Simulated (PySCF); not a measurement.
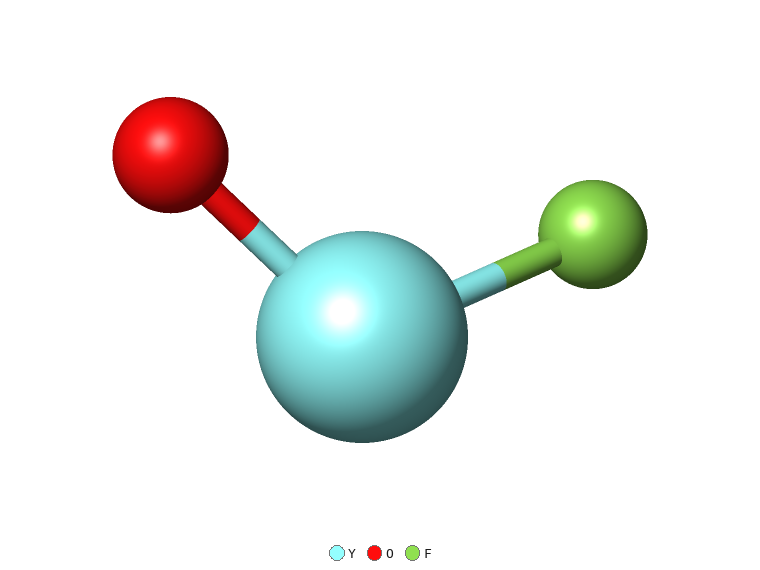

The species is neutral and a spin singlet. The computed structure is the end point of a PBE0/def2-TZVP with core potentials optimisation.

Count the atoms of each element.

YOF, 3 atoms: 1 yttrium, 1 oxygen and 1 fluorine.

Count the bonded pairs by element.

1 O–Y, 1 F–Y. Sticks follow a distance rule.

More results for the same structure follow; atom numbers are the same in all pictures, views and colours differ.

## Shape

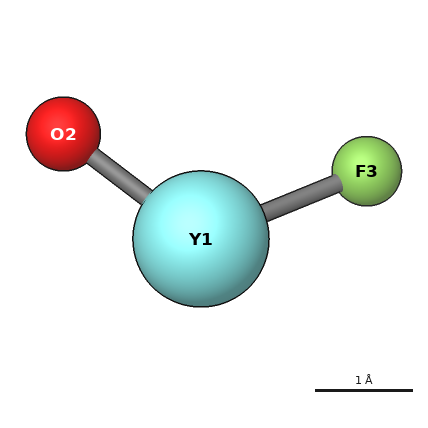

Atoms carry their numbers in the input.

Give the bond lengths.

| bond | length (Å) |
| --- | --- |
| Y1–O2 | 1.809 |
| Y1–F3 | 2.028 |

## Vibrations

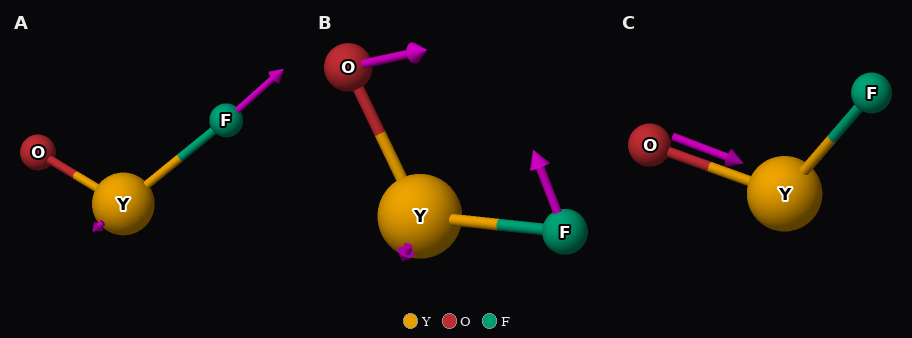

3 normal modes of one molecule or complex, as arrows. Harmonic vibrations computed with RKS-based PBE0, Y def2-TZVP with ECP28, O def2-TZVP, F def2-TZVP; scalar-relativistic core potentials; density fitting (PySCF 2.14.0) at a stationary point of the same level.

Match the panels to the wavenumbers 181 cm⁻¹, 547 cm⁻¹, 861 cm⁻¹.

A: 547 cm⁻¹, Y–F stretching
B: 181 cm⁻¹, F–Y–O bending
C: 861 cm⁻¹, Y–O stretching

## Dipole moment

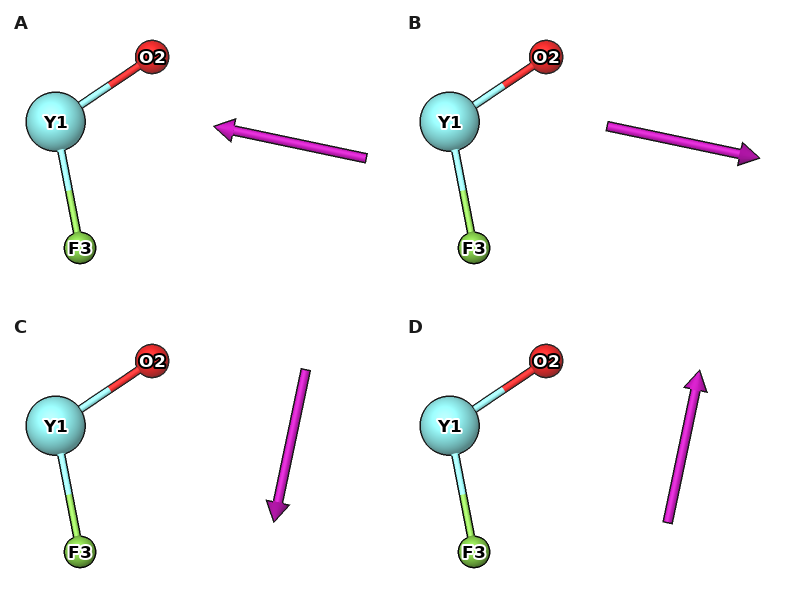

The same molecule four times, each with an arrow. Properties computed with RKS-based PBE0, Y def2-TZVP with ECP28, O def2-TZVP, F def2-TZVP; scalar-relativistic core potentials; density fitting (PySCF 2.14.0).

Which arrow points along the dipole moment, from the negative to the positive end?

A. The dipole moment is 7.71 D; it points from the side of O2 to the side of Y1 (the outermost atoms at the two ends).

## Metal centre

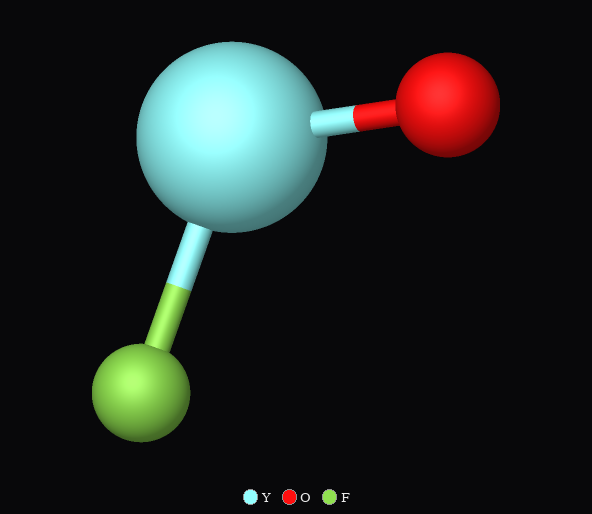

Describe the coordination sphere.

Y binds 2 atoms: 1 O at 1.81 Å, 1 F at 2.03 Å. The arrangement is bent.

What are the formal oxidation state of the metal and its number of d electrons?

Y(III), d⁰, counting the ligands as closed-shell ions or neutral donors.

The search tried a few shapes and spins; others may lie lower.

Run time: the PySCF run behind this (3 atoms in its input) needed 18 s of wall time on 4 threads (processor not recorded).
